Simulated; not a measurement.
Single-point calculation of ThGa2

- system: ThGa2 (P6/mmm, 3 atoms in the cell)
- method: DFT HSE06, scalar-relativistic, plane waves, PAW, no spin polarisation (unnamed code)

Figures and captions count atoms from 1; the log counts them from 0 in places.

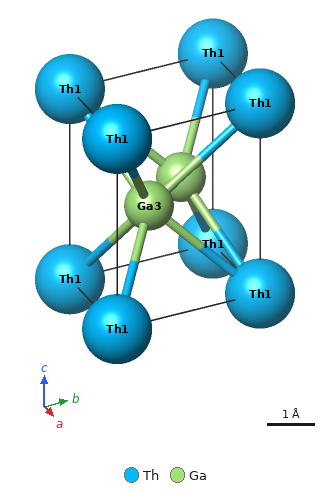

Figure 1. The structure (ball-and-stick view of the cell of the calculation, seen slightly off an axis; atoms are numbered from 1 in the order of the input). An atom can appear more than once, as a periodic image. Near neighbours in the periodic cell (some may lie outside the picture): Th has 12 Ga at 3.26 Å; Ga has 3 Ga at 2.47 Å and 6 Th at 3.26 Å.

The input
```yaml
crystal:
  lattice:
    - [4.2727843697, 0.0, 0.0]
    - [-2.1363921849, 3.7003398091, 0.0]
    - [0.0, 0.0, 4.2491478094]
  atoms:
    - { symbol: Th, position: [0.0, 0.0, 0.0] }
    - { symbol: Ga, position: [0.3333333333, 0.6666666667, 0.5] }
    - { symbol: Ga, position: [0.6666666667, 0.3333333333, 0.5] }
basis:
  ecutwfc: 420
  ecutrho_ratio: 4
kpoints:
  mp_grid: { grid: [6, 6, 6] }
hamiltonian:
  xc: hse06
scf:
  occupations: { method: gaussian, width: 0.05 }
output:
  forces: true
  stress: true
  eigenvalues: true
```

Run as:
```bash
dft run input.yaml --threads 4 --pin off --max-ram 8192MiB --backend cpu --events-out ev --progress --plain --runs-dir out
```

The program's output
```
Warning: output.stress: scf.convergence.dr2_threshold = 1e-7 eV (the SCF's general default) is looser than the 3e-10 eV advised for a printed stress (1e-10 eV for each atom of the cell: 3). What an SCF threshold leaves in a stress goes as its square root, and in the free energy as the threshold itself, and one threshold admits the most on a small cell: of the crystals measured, under no hybrid functional and no lock of the moments, on runs that ended without the residual-converged pass, on stresses that held no estimate of that error, the worst erred by over 100 MPa in a component at 1e-7 eV an atom and by under 5 at 1e-10. Set scf.convergence.dr2_threshold to 3e-10 eV or tighter. The threshold is an SCF's pass mark: one that does not reach it within its budget of iterations ends unconverged, or closes short of it on a stop that the run arms, and scf.convergence.dr2_threshold's page says what that costs each kind of run
Warning: output.stress: scf.exx.energy_threshold = 1e-6 eV is looser than the 3e-8 eV advised for a stress under a hybrid functional (1e-8 eV for each atom of the cell: 3). Every SCF of the exchange loop can meet its threshold on dr2 while the loop round them stops early: no threshold on dr2 bounds what that leaves in the stress. Set scf.exx.energy_threshold to 3e-8 eV or tighter. The threshold is the loop's pass mark: a loop that does not reach it within its budget of cycles ends unconverged, and scf.exx.energy_threshold's page has the law
Engine: dft, x86_64-unknown-linux-gnu
Pseudopotentials: kind: paw
Pseudopotential: Th, paw, valence charge 12, recommended cutoff 420 eV (normal), Th.paw
Pseudopotential: Ga, paw, valence charge 13, recommended cutoff 420 eV (normal), Ga.paw
Functional definition: HSE06
  parameter a = 0.25
  parameter omega = 0.11/bohr
  exchange = pbe_x - a*pbe_x_sr(omega) + a*exact_x_sr(omega)
  correlation = pbe_c
Crystal: 3 atoms, lattice volume = 67.182 Å³
Basis set: ecut = 420 eV, 1317 PW (Γ), exchange–correlation on 60×60×60 points (8 copies of the dense FFT grid, shifted against one another)
Bands: 23, of which v1, the nominal top of the filled ones, is band 19 counted from 1 (18 counted from 0)
Symmetry: 24 space group operations
Space group: P6/mmm (ITA 191), of the structure as read, at distance tolerance 4.1e-5 Å
k-points: 28 of 216
Non-local potential: Th, projectors of the file, l = 0: 3, l = 1: 2, l = 2: 2, l = 3: 3
Non-local potential: Ga, projectors of the file, l = 0: 2, l = 1: 2, l = 2: 3, l = 3: 1
PAW form: soft (Blöchl's): semilocal exchange-correlation on the pseudo side does not see the compensation charge
PAW frozen core: Th, regenerated for the run's functional, and the local potential with it (the file was generated under x = pbe(κ = 0.804, μ = 0.2195149727645171), c = pbe(β = 0.06672455060314922))
PAW frozen core: Ga, regenerated for the run's functional, and the local potential with it (the file was generated under x = pbe(κ = 0.804, μ = 0.2195149727645171), c = pbe(β = 0.06672455060314922))
PAW one-centre angular grid: Th, 590 points (default); XC on 64 Gauss nodes
PAW one-centre angular grid: Ga, 590 points (default); XC on 64 Gauss nodes
Initial density: superposition of atomic densities (neutral atoms: chi_scale 0, normalization atom), corrected by the library's trained network
Initial wavefunctions: pseudopotential atomic-orbital guess
Functional: x = pbe(κ = 0.804, μ = 0.2195149727645171), c = pbe(β = 0.06672455060314922), warm-up for x = pbe(κ = 0.804, μ = 0.2195149727645171) + 0.25 (exact − pbe) at short range (hse, ω = 0.20786987370883472 Å⁻¹), c = pbe(β = 0.06672455060314922); HSE06 as pw.x's `hse` composes it (authors' and Libxc's form: `xc: wpbeh`)
SCF iter   1: F=—  HF=-20801.601208 eV  |F-HF|=—  |Δ(HF+E_count)|=         —  Δρ=2.75e-3  dr2=9.67e-3  ethr=1.77e-3  ⟨swp⟩=5.7  Hψ=2847  notcnv=0
preconditioner: auto → none  [insulator: Δε(μ)=0.096 eV  Ē_g=13.433 eV  σ=0.050 eV  W_gap=0.51  n_scr=20 (ndim 8)  ℏωp=27.2 eV  f_vac=0.000  D(μ)=0.75/eV (n_scr^D=0)]
iter 2 solved again at ethr=1.36e-6 eV; its pass at ethr=2.54e-5 eV (dr2=5.16e-4 eV) is discarded
SCF iter   2: F=—  HF=-20801.602211 eV  |F-HF|=—  |Δ(HF+E_count)|=   1.00e-3  Δρ=1.02e-3  dr2=5.26e-4  ethr=1.36e-6  ⟨swp⟩=4.3  Hψ=3524  notcnv=0  defer=2
preconditioner: auto → Kerker (q_TF=auto, 2.481 Å⁻¹)  [metal: Δε(μ)=0.057 eV  Ē_g=13.441 eV  σ=0.050 eV  W_gap=0.50  n_scr=20 (ndim 8)  ℏωp=27.2 eV  f_vac=0.000  D(μ)=0.77/eV (n_scr^D=0)]
SCF iter   3: F=—  HF=-20801.602244 eV  |F-HF|=—  |Δ(HF+E_count)|=   3.31e-5  Δρ=5.99e-4  dr2=2.16e-4  ethr=1.36e-6  ⟨swp⟩=2.3  Hψ=1194  notcnv=0  defer=1
SCF iter   4: F=—  HF=-20801.602264 eV  |F-HF|=—  |Δ(HF+E_count)|=   2.02e-5  Δρ=1.80e-4  dr2=2.11e-5  ethr=5.68e-7  ⟨swp⟩=4.3  Hψ=1576  notcnv=0  defer=1
SCF iter   5: F=—  HF=-20801.602254 eV  |F-HF|=—  |Δ(HF+E_count)|=   1.02e-5  Δρ=9.50e-5  dr2=8.08e-6  ethr=5.56e-8  ⟨swp⟩=5.3  Hψ=2239  notcnv=0  defer=1
SCF iter   6: F=—  HF=-20801.602252 eV  |F-HF|=—  |Δ(HF+E_count)|=   1.46e-6  Δρ=3.42e-5  dr2=9.52e-7  ethr=2.13e-8  ⟨swp⟩=4.1  Hψ=1409  notcnv=0  defer=1
SCF iter   7: F=—  HF=-20801.602252 eV  |F-HF|=—  |Δ(HF+E_count)|=   7.16e-8  Δρ=1.07e-5  dr2=1.09e-7  ethr=2.51e-9  ⟨swp⟩=5.4  Hψ=1418  notcnv=0  defer=1
SCF iter   8: F=—  HF=-20801.602252 eV  |F-HF|=—  |Δ(HF+E_count)|=   3.32e-8  Δρ=8.26e-6  dr2=3.98e-8  ethr=2.86e-10  ⟨swp⟩=4.8  Hψ=2036  notcnv=0  defer=1
SCF iter   9: F=—  HF=-20801.602252 eV  |F-HF|=—  |Δ(HF+E_count)|=   1.07e-8  Δρ=2.45e-6  dr2=8.39e-9  ethr=1.05e-10  ⟨swp⟩=3.5  Hψ=1506  notcnv=0  defer=1
SCF iter  10: F=-20801.602252 eV  HF=-20801.602252 eV  |F-HF|=8.37e-11  |Δ(HF+E_count)|=   1.83e-9  Δρ=3.91e-7  dr2=1.51e-10  ethr=2.21e-11  ⟨swp⟩=5.2  Hψ=1578  notcnv=0  defer=1
SCF 1 converged in 10 iterations: F = -20801.602252 eV  dr2 = 1.51e-10
  greatest PAW one-centre occupation: 0.994 electrons in one spin orbital (limit 2), on the Ga atom at site 2 (counted from 0), in its partial waves of l = 2
Initial density: handed on by an earlier stage of this run
Initial wavefunctions: those handed on with the density
Functional: x = pbe(κ = 0.804, μ = 0.2195149727645171) + 0.25 (exact − pbe) at short range (hse, ω = 0.20786987370883472 Å⁻¹), c = pbe(β = 0.06672455060314922); HSE06 as pw.x's `hse` composes it (authors' and Libxc's form: `xc: wpbeh`)
Exchange kernel: α = 0.2500, screened, ω = 0.2079 Å⁻¹, Wigner–Seitz truncation, v(0) = 1046.8576 eV·Å³, q-mesh 6×6×6, nearest image of the exchange supercell L = 25.49 Å, pair-density grid 20×20×20, without the augmentation charges, whose exchange is taken in its separable form by FFT convolution over the k-point mesh (sized by the pseudopotential files, 25×25×30 at the most), smooth part of the exact exchange by density-matrix convolution
Frozen-core exchange: fock
iter 1 solved again at ethr=8.75e-5 eV; its pass at ethr=1.00e-1 eV (dr2=3.33e-2 eV) is discarded
SCF iter   1: F=—  HF=-20805.176205 eV  |F-HF|=—  |Δ(HF+E_count)|=         —  Δρ=1.47e-2  dr2=1.24e-1  ethr=8.75e-5  ⟨swp⟩=7.1  Hψ=4026  notcnv=0
eigensolver tolerance schedule calibrated: the retry pair's looser diagonalisation under-reported the residual by θ = 0.71 (0.23/decade); ethr = c·dr2/N_el runs at the constant in force after the calibration composes with the one it found (an armed cap, an earlier calibration), c = 1.9e-2
preconditioner: auto → none  [insulator: Δε(μ)=0.115 eV  Ē_g=16.747 eV  σ=0.050 eV  W_gap=0.73  n_scr=20 (ndim 8)  ℏωp=27.2 eV  f_vac=0.000  D(μ)=0.85/eV (n_scr^D=2)]
SCF iter   2: F=—  HF=-20805.124356 eV  |F-HF|=—  |Δ(HF+E_count)|=   5.18e-2  Δρ=3.02e-3  dr2=1.19e-2  ethr=5.58e-5  ⟨swp⟩=6.8  Hψ=2708  notcnv=0  defer=4
preconditioner: auto → Kerker (q_TF=auto, 2.481 Å⁻¹)  [metal: Δε(μ)=0.045 eV  Ē_g=16.163 eV  σ=0.050 eV  W_gap=0.43  n_scr=20 (ndim 8)  ℏωp=27.2 eV  f_vac=0.000  D(μ)=1.10/eV (n_scr^D=8)]
SCF iter   3: F=—  HF=-20805.119939 eV  |F-HF|=—  |Δ(HF+E_count)|=   4.42e-3  Δρ=2.79e-3  dr2=4.69e-3  ethr=4.97e-6  ⟨swp⟩=4.9  Hψ=2413  notcnv=0
SCF iter   4: F=—  HF=-20805.119363 eV  |F-HF|=—  |Δ(HF+E_count)|=   5.76e-4  Δρ=4.06e-4  dr2=1.89e-3  ethr=1.38e-6  ⟨swp⟩=4.5  Hψ=1957  notcnv=0
SCF iter   5: F=—  HF=-20805.141164 eV  |F-HF|=—  |Δ(HF+E_count)|=   2.18e-2  Δρ=1.46e-3  dr2=7.59e-4  ethr=1.37e-7  ⟨swp⟩=8.2  Hψ=3121  notcnv=0  defer=3
SCF iter   6: F=—  HF=-20805.140796 eV  |F-HF|=—  |Δ(HF+E_count)|=   3.68e-4  Δρ=1.42e-4  dr2=1.46e-4  ethr=1.37e-7  ⟨swp⟩=5.5  Hψ=2455  notcnv=0
SCF iter   7: F=—  HF=-20805.141565 eV  |F-HF|=—  |Δ(HF+E_count)|=   7.69e-4  Δρ=2.66e-4  dr2=3.12e-5  ethr=8.85e-9  ⟨swp⟩=7.9  Hψ=3002  notcnv=0  defer=12
SCF iter   8: F=-20805.141556 eV  HF=-20805.141556 eV  |F-HF|=5.93e-7  |Δ(HF+E_count)|=   8.27e-6  Δρ=2.83e-5  dr2=7.25e-6  ethr=8.85e-9  ⟨swp⟩=5.2  Hψ=2051  notcnv=0  defer=3
SCF 2 stopped early in 8 iterations: F = -20805.141556 eV  dr2 = 7.25e-6
hybrid outer 1: dexx = +2.675e-2 eV, tail = 7.68e-5 eV
Exchange kernel: α = 0.2500, screened, ω = 0.2079 Å⁻¹, Wigner–Seitz truncation, v(0) = 1046.8576 eV·Å³, q-mesh 6×6×6, nearest image of the exchange supercell L = 25.49 Å, pair-density grid 20×20×20, without the augmentation charges, whose exchange is taken in its separable form by FFT convolution over the k-point mesh (sized by the pseudopotential files, 25×25×30 at the most), smooth part of the exact exchange by density-matrix convolution
Frozen-core exchange: fock
SCF iter   1: F=—  HF=-20805.141599 eV  |F-HF|=—  |Δ(HF+E_count)|=         —  Δρ=8.05e-5  dr2=4.09e-6  ethr=1.01e-6  ⟨swp⟩=9.5  Hψ=1883  notcnv=0
preconditioner: auto → Kerker (q_TF=auto, 2.481 Å⁻¹)  [metal: Δε(μ)=0.028 eV  Ē_g=16.276 eV  σ=0.050 eV  W_gap=0.29  n_scr=20 (ndim 8)  ℏωp=27.2 eV  f_vac=0.000  D(μ)=1.29/eV (n_scr^D=8)]
SCF iter   2: F=—  HF=-20805.141606 eV  |F-HF|=—  |Δ(HF+E_count)|=   7.47e-6  Δρ=3.75e-5  dr2=1.19e-6  ethr=7.17e-9  ⟨swp⟩=6.3  Hψ=2068  notcnv=0  defer=7
SCF iter   3: F=—  HF=-20805.141606 eV  |F-HF|=—  |Δ(HF+E_count)|=   3.50e-7  Δρ=1.68e-5  dr2=3.66e-7  ethr=2.36e-9  ⟨swp⟩=3.8  Hψ=1337  notcnv=0  defer=9
SCF iter   4: F=—  HF=-20805.141607 eV  |F-HF|=—  |Δ(HF+E_count)|=   8.74e-7  Δρ=6.53e-6  dr2=3.62e-8  ethr=5.77e-10  ⟨swp⟩=6.4  Hψ=2020  notcnv=0  defer=18
SCF iter   5: F=-20805.141607 eV  HF=-20805.141607 eV  |F-HF|=2.00e-9  |Δ(HF+E_count)|=   8.81e-8  Δρ=2.28e-6  dr2=4.93e-9  ethr=5.90e-11  ⟨swp⟩=7.1  Hψ=2069  notcnv=0  defer=33
SCF 3 converged in 5 iterations: F = -20805.141607 eV  dr2 = 4.93e-9
  Residual-converged pass: ⟨swp⟩=3.5  Hψ=1708  notcnv=0  max |occ|·‖R‖ = 2.4e-6 eV (tolerance 2.4e-6 eV)  dr2=4.94e-9  dr2_onsite=1.44e-9  max |Δocc| = 7.7e-11
```

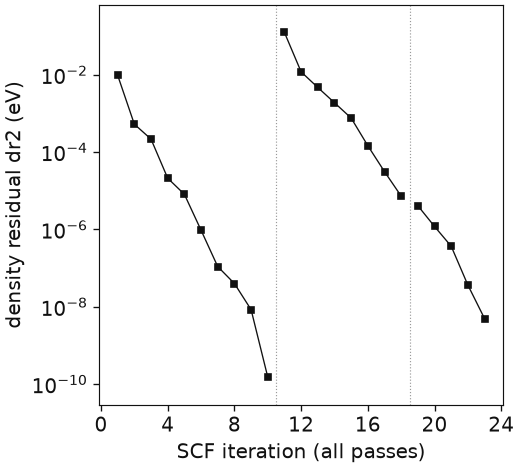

Figure 2. Convergence of the self-consistent field: density residual dr2 against the SCF iteration. The run starts with a semilocal functional; after that each stretch between dotted lines is one SCF of the hybrid functional between two exact rebuilds of the exchange operator by the outer loop. Early passes are stopped at a loose threshold. The passes take 10, 8 and 5 iterations.

```
hybrid outer 2: dexx = +1.155e-5 eV, tail = 4.72e-8 eV, Δε = 9.44e-3 eV (about 2.71e-4 eV left of the loop's levels)
hybrid SCF converged: 2 outer / 13 inner (+10 warm-up), last move |dexx| = 1.15e-5 eV, tail = 4.72e-8 eV
Stability not checked: this state was not tested for a lower state beside it, because the functional holds exact exchange (a hybrid, or Hartree-Fock), whose exchange loop this test does not read (fock_operator; see scf.lower_state_search)
Free energy (F): -20805.141607 eV
Frozen-core exchange: fock
Harris-Foulkes:  -20805.141607 eV  (|F-HF|=2.00e-9)
Internal energy: -20805.139999 eV  (E = F + TS)
E sigma→0 (E₀):  -20805.140803 eV
Entropy (-TS):   -0.001608 eV (-0.536 meV/atom)
Fermi energy:    13.088489 eV
--- Per-component energies (eV) ---
  E_band       = -100.591124
  E_kinetic    = 453.411485
  E_local      = -4248.090002  (includes V_loc(G=0)·N_el)
  E_nonlocal   = 1000.824501
  E_hartree    = 1969.829512
  E_xc         = -420.526624
  E_vxc        = -237.457112  (∫ρ·V_xc dr)
  E_exx        = -118.376184  (= α·E_x^exact, valence–valence)
  E_paw        = -16016.069240  (= ΣΔE_a)
  E_vpaw       = -772.188546  (= ΣTr[D̂ρ^β])
  E_aug_tail   = -0.000225  (compensation charges beyond the density's cutoff)
  E_ewald      = -3426.117604
  E_core_change = -0.025620  (= ΣΔE_core)
  E_smearing   = -0.001608  (= −TS)
  E_closure    = 0.000002  (closes the sum)
  Σ components = -20805.141607   (vs F -20805.141607, Δ=0.00e0)
--- Forces (eV/Å), atoms counted from 1 ---
  atom   1  Th     0.00000000     0.00000000     0.00000000
  atom   2  Ga    -0.00000000    -0.00000000    -0.00000000
  atom   3  Ga     0.00000000     0.00000000     0.00000000
  max |Σ_I F_I| component: 1.85e-17 eV/Å
--- Stress (GPa, compression-positive) ---
       -1.306109      -0.000000       0.000000
       -0.000000      -1.306109      -0.000000
        0.000000      -0.000000      -0.940493
  P = ⅓ Tr σ = -1.1842 GPa (-11.842 kbar)
--- Band table (eV; the first three rows and the last of 28) ---
  k-point 0: bands = ["-29.7664", "-6.4550", "-6.2603", "-6.2603", "-4.7522", "-4.6967", "-4.6967", "-4.6530", "-4.6530", "-4.4740", "-4.4740", "-4.4118", "-4.4118", "-4.3545", "1.8271", "11.1921", "11.1921", "11.5446", "12.3468", "12.9090", "15.0523", "15.0523", "15.9729"]
  k-point 1: bands = ["-29.7636", "-6.5979", "-6.2497", "-6.2497", "-4.7422", "-4.6966", "-4.6966", "-4.6551", "-4.6551", "-4.4952", "-4.4952", "-4.3920", "-4.3920", "-4.3511", "2.2186", "10.2968", "11.4027", "11.4027", "13.0843", "13.1156", "14.3536", "14.3536", "15.6582"]
  k-point 2: bands = ["-29.7581", "-6.8602", "-6.2284", "-6.2284", "-4.7256", "-4.6963", "-4.6963", "-4.6595", "-4.6595", "-4.5231", "-4.5231", "-4.3668", "-4.3668", "-4.3445", "3.1398", "8.4995", "11.9693", "11.9693", "13.4822", "13.4822", "13.7198", "14.4075", "14.7914"]
  k-point 27: bands = ["-29.7336", "-6.7895", "-6.5614", "-6.5614", "-4.9009", "-4.7468", "-4.7468", "-4.7039", "-4.4753", "-4.4753", "-4.3822", "-4.3822", "-4.3670", "-4.2111", "5.1699", "5.1699", "10.4291", "11.3717", "11.3717", "15.0274", "15.6494", "15.6494", "15.9143"]
```

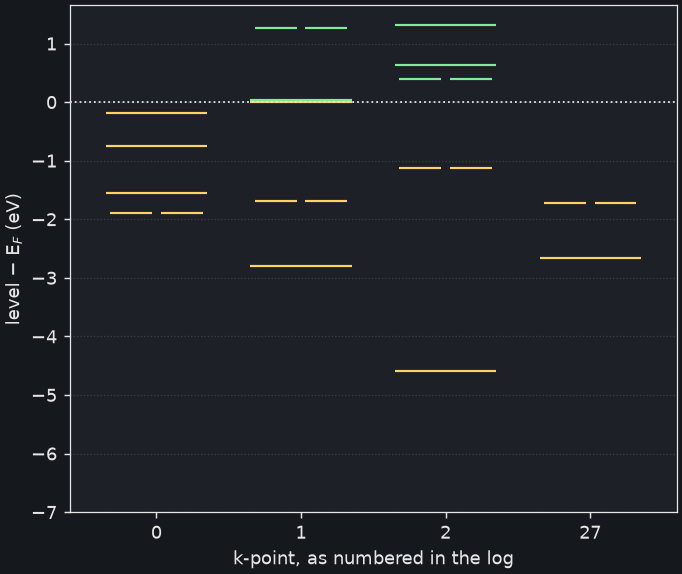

Figure 3. Kohn–Sham levels near the Fermi level (dotted) at the few k-points that the log prints; levels within 0.02 eV of each other stand side by side. The system is metallic on the full mesh.

Results in brief

```json
{"quantity": "outcome", "value": "converged"}
{"quantity": "space group (tolerance 0.01 Å)", "value": "P6/mmm (191)"}
{"quantity": "electrons treated", "value": "38"}
{"quantity": "free energy", "value": "−20805.1416 eV"}
{"quantity": "Fermi energy", "value": "13.088 eV"}
{"quantity": "gap on the k-point mesh", "value": "none (metallic)"}
{"quantity": "pressure", "value": "−1.18 GPa"}
{"quantity": "largest force (length of the vector)", "value": "under 0.001 eV/Å"}
{"quantity": "hardware", "value": "4 threads of Intel Xeon (Granite Rapids), 192 GiB of memory available, shared host"}
{"quantity": "wall time", "value": "25 s (CPU time 87 s)"}
{"quantity": "peak memory", "value": "2.7 GiB"}
```

Notes

Warnings of the run: the exchange loop's threshold is looser than advised for the stress; the SCF threshold is looser than advised for the printed stress. Spin–orbit coupling is left out, which matters for Th.
